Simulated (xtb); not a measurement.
# Geometry relaxation, with input and output: C2H4N2Si (part 1 of 3)

- system: C2H4N2Si
- method: GFN2-xTB (xtb 6.7.1)

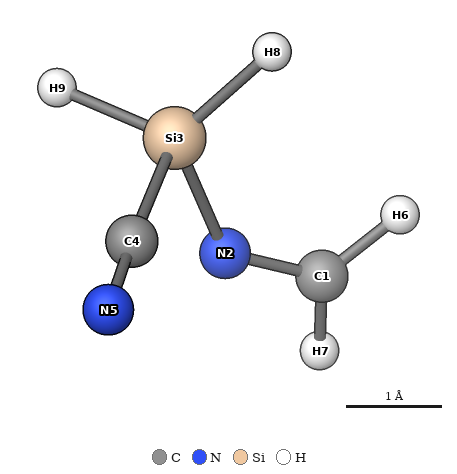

Fig. 1: The starting structure (ball-and-stick view, seen at a tilt; atoms are numbered from 1 in the order of the input). Bond lengths as drawn: C–H 1.05 to 1.09 Å, C–N 1.17 to 1.18 Å, C–Si 1.82 Å, H–Si 1.48 Å and N–Si 1.78 Å.

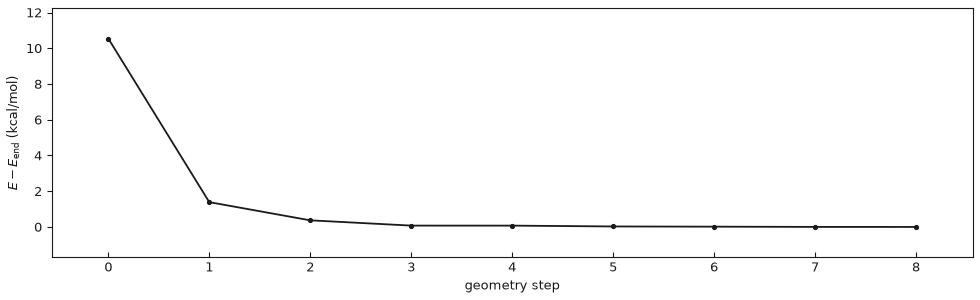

Fig. 2: Progress of the relaxation, step by step (steps are counted from 0).

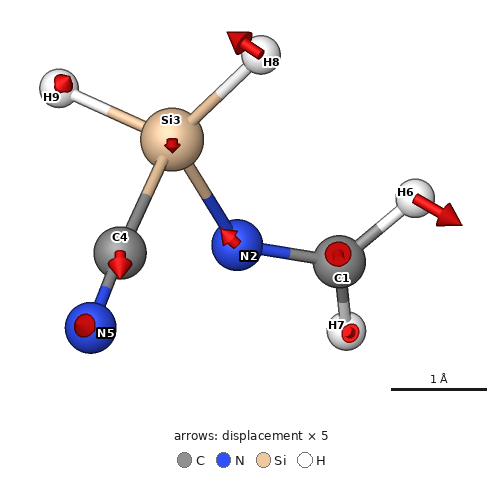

Fig. 3: The starting structure with the displacements as red arrows, magnified 5 times (ball-and-stick view, seen at a tilt). The two geometries are laid on each other by the best rigid fit. The largest move after the best rigid fit is that of H6, 0.12 Å. Largest moves by element: H 0.12 Å, C 0.09 Å, N 0.07 Å, Si 0.03 Å. Among the contacts that change: N2–Si3 1.785 → 1.717 Å, C1–N2 1.179 → 1.246 Å, Si3–C4 1.818 → 1.869 Å, C1–H6 1.047 → 1.094 Å. Among the angles that change: H8–Si3–H9 121.0° → 113.9°, N2–Si3–H8 117.6° → 120.5°, N2–C1–H7 116.5° → 119.3°. Over 8 geometry steps the energy falls by 10.5 kcal/mol. (Atoms are counted from 1 in the order of the input.)

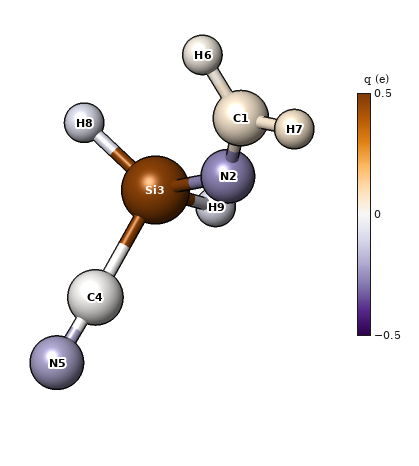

Fig. 4: Mulliken charges, as the colour of each atom (ball-and-stick view, seen at a tilt; atoms are numbered from 1 in the order of the input). By element: C +0.01 to +0.06, N −0.26 to −0.21, Si +0.47 and H −0.08 to +0.06 e.

These pictures come from the run below.

**Input file (mol.xyz)**
```
9
start
C      1.333710     0.747220     1.016270
N      0.709710     0.569200     0.031410
Si    -0.974040     0.094530    -0.322580
C     -0.692560    -1.483530    -1.179540
N     -0.481350    -2.508120    -1.694730
H      0.912910     0.856900     1.968680
H      2.348770     1.112110     0.888570
H     -1.841130    -0.250820     0.821280
H     -1.392590     1.101880    -1.317980
```

**File .CHRG**
```
0
```

**File .UHF**
```
0
```

**File input.inp**
```
$opt
   hessian=lindh-d2
$end
```

Command:
```bash
xtb mol.xyz --input input.inp -o normal | tee mol.out
```

**The program's output**
```
* xtb version 6.7.1
   ID    Z sym.   atoms
    1    6 C      1, 4
    2    7 N      2, 5
    3   14 Si     3
    4    1 H      6-9

           -------------------------------------------------
          |                Calculation Setup                |
           -------------------------------------------------

          program call               : xtb mol.xyz --input input.inp -o normal
          coordinate file            : mol.xyz
          omp threads                :                     1

           -------------------------------------------------
          |                 G F N 2 - x T B                 |
           -------------------------------------------------

      * Hamiltonian:
        H0-scaling (s, p, d)           1.850000    2.230000    2.230000
        zeta-weighting                 0.500000
      * Dispersion:
        s8                             2.700000
        a1                             0.520000
        a2                             5.000000
        s9                             5.000000
      * Repulsion:
        kExp                           1.500000    1.000000
        rExp                           1.000000
      * Coulomb:
        alpha                          2.000000
        third order                    shell-resolved
        anisotropic                    true
        a3                             3.000000
        a5                             4.000000
        cn-shift                       1.200000
        cn-exp                         4.000000
        max-rad                        5.000000

          ...................................................
          :                      SETUP                      :
          :.................................................:
          :  # basis functions                  30          :
          :  # atomic orbitals                  29          :
          :  # shells                           15          :
          :  # electrons                        26          :
          :  max. iterations                   250          :
          :  Hamiltonian                  GFN2-xTB          :
          :  restarted?                      false          :
          :  GBSA solvation                  false          :
          :  PC potential                    false          :
          :  electronic temp.          300.0000000     K    :
          :  accuracy                    1.0000000          :
          :  -> integral cutoff          0.2500000E+02      :
          :  -> integral neglect         0.1000000E-07      :
          :  -> SCF convergence          0.1000000E-05 Eh   :
          :  -> wf. convergence          0.1000000E-03 e    :
          :  Broyden damping             0.4000000          :
          :  net charge                          0          :
          :  unpaired electrons                  0          :
          ...................................................

 iter      E             dE          RMSdq      gap      omega  full diag
   1    -13.9928771 -0.139929E+02  0.749E+00    3.39       0.0  T
   2    -14.0124814 -0.196044E-01  0.498E+00    3.28       1.0  T
   3    -14.0067413  0.574010E-02  0.359E+00    3.08       1.0  T
   4    -14.0566176 -0.498763E-01  0.130E+00    2.90       1.0  T
   5    -14.0606005 -0.398295E-02  0.552E-01    2.96       1.0  T
   6    -14.0609577 -0.357127E-03  0.198E-01    2.92       1.0  T
   7    -14.0610339 -0.761889E-04  0.837E-02    2.94       1.0  T
   8    -14.0610336  0.303416E-06  0.308E-02    2.94       1.1  T
   9    -14.0610351 -0.154970E-05  0.106E-02    2.95       3.1  T
  10    -14.0610353 -0.147122E-06  0.396E-03    2.94       8.4  T
  11    -14.0610353 -0.453388E-07  0.102E-03    2.94      32.6  T
  12    -14.0610353 -0.538414E-11  0.448E-04    2.94      74.4  T
  13    -14.0610353 -0.468004E-09  0.163E-04    2.94     204.9  T

   *** convergence criteria satisfied after 13 iterations ***

         #    Occupation            Energy/Eh            Energy/eV
      -------------------------------------------------------------
         1        2.0000           -0.7490844             -20.3836
       ...           ...                  ...                  ...
         7        2.0000           -0.4901640             -13.3380
         8        2.0000           -0.4850334             -13.1984
         9        2.0000           -0.4782173             -13.0130
        10        2.0000           -0.4689753             -12.7615
        11        2.0000           -0.4451252             -12.1125
        12        2.0000           -0.4101777             -11.1615
        13        2.0000           -0.3784433             -10.2980 (HOMO)
        14                         -0.2702188              -7.3530 (LUMO)
        15                         -0.2510212              -6.8306
        16                         -0.2422259              -6.5913
        17                         -0.1932283              -5.2580
        18                         -0.1671486              -4.5483
       ...                                ...                  ...
        29                          1.0111863              27.5158
      -------------------------------------------------------------
                  HL-Gap            0.1082245 Eh            2.9449 eV
             Fermi-level           -0.3243310 Eh           -8.8255 eV

 SCC (total)                   0 d,  0 h,  0 min,  0.009 sec
 SCC setup                      ...        0 min,  0.000 sec (  1.482%)
 Dispersion                     ...        0 min,  0.000 sec (  0.604%)
 classical contributions        ...        0 min,  0.000 sec (  0.247%)
 integral evaluation            ...        0 min,  0.001 sec ( 14.575%)
 iterations                     ...        0 min,  0.005 sec ( 53.281%)
 molecular gradient             ...        0 min,  0.002 sec ( 27.598%)
 printout                       ...        0 min,  0.000 sec (  1.532%)

         :::::::::::::::::::::::::::::::::::::::::::::::::::::
         ::                     SUMMARY                     ::
         :::::::::::::::::::::::::::::::::::::::::::::::::::::
         :: total energy             -13.804652464435 Eh    ::
         :: gradient norm              0.207504126786 Eh/a0 ::
         :: HOMO-LUMO gap              2.944938640630 eV    ::
         ::.................................................::
         :: SCC energy               -14.061030014391 Eh    ::
         :: -> isotropic ES            0.026335318396 Eh    ::
         :: -> anisotropic ES          0.001984489266 Eh    ::
         :: -> anisotropic XC          0.026072199621 Eh    ::
         :: -> dispersion             -0.005261586495 Eh    ::
         :: repulsion energy           0.256377549956 Eh    ::
         :: add. restraining           0.000000000000 Eh    ::
         :: total charge               0.000000000000 e     ::
         :::::::::::::::::::::::::::::::::::::::::::::::::::::

      -----------------------------------------------------------
     |                   =====================                   |
     |                        A N C O P T                        |
     |                   =====================                   |
     |               Approximate Normal Coordinate               |
     |                Rational Function Optimizer                |
      -----------------------------------------------------------
      -----------------------------------------------------------
     |                   =====================                   |
     |                        A N C O P T                        |
     |                   =====================                   |
     |               Approximate Normal Coordinate               |
     |                Rational Function Optimizer                |
      -----------------------------------------------------------

          ...................................................
          :                      SETUP                      :
          :.................................................:
          :   optimization level            normal          :
          :   max. optcycles                   200          :
          :   ANC micro-cycles                  20          :
          :   degrees of freedom                21          :
          :.................................................:
          :   RF solver                   davidson          :
          :   write xtbopt.log                true          :
          :   linear?                        false          :
          :   energy convergence         0.5000000E-05 Eh   :
          :   grad. convergence          0.1000000E-02 Eh/α :
          :   maxmium RF displ.          1.0000000          :
          :   Hlow (freq-cutoff)         0.1000000E-01      :
          :   Hmax (freq-cutoff)         5.0000000          :
          :   S6 in model hess.         20.0000000          :
          ...................................................

generating ANC from exact Hessian ...
Using Lindh-Hessian
 Shifting diagonal of input Hessian by    9.5948965542701214E-003
 Lowest  eigenvalues of input Hessian
    0.000000    0.000000    0.000000    0.000000    0.000000    0.000000
    0.010000    0.010755    0.016285    0.022082    0.025026    0.033068
    0.036571    0.041382    0.071690    0.102750    0.180461    0.247768
 Highest eigenvalues
    0.616234    0.665307    0.940678    1.549951    2.321492    2.460539

........................................................................
.............................. CYCLE    1 ..............................
........................................................................

 iter      E             dE          RMSdq      gap      omega  full diag
   1    -14.0610353 -0.140610E+02  0.609E-05    2.94       0.0  T
   2    -14.0610353 -0.728662E-11  0.322E-05    2.94    1034.9  T
   3    -14.0610353 -0.568789E-11  0.201E-05    2.94    1657.0  T
     SCC iter.                  ...        0 min,  0.002 sec
     gradient                   ...        0 min,  0.002 sec
 * total energy  :   -13.8046525 Eh     change       -0.5193890E-10 Eh
   gradient norm :     0.2075043 Eh/α   predicted     0.0000000E+00 (-100.00%)
   displ. norm   :     0.3604407 α      lambda       -0.3325725E-01
   maximum displ.:     0.2512467 α      in ANC's #8, #10, #6, ...
```

The xtb run behind this (9 atoms in its input) took 0.11 s (wall time) on one thread of Intel Xeon at 2.7 GHz. The host was shared with other jobs.
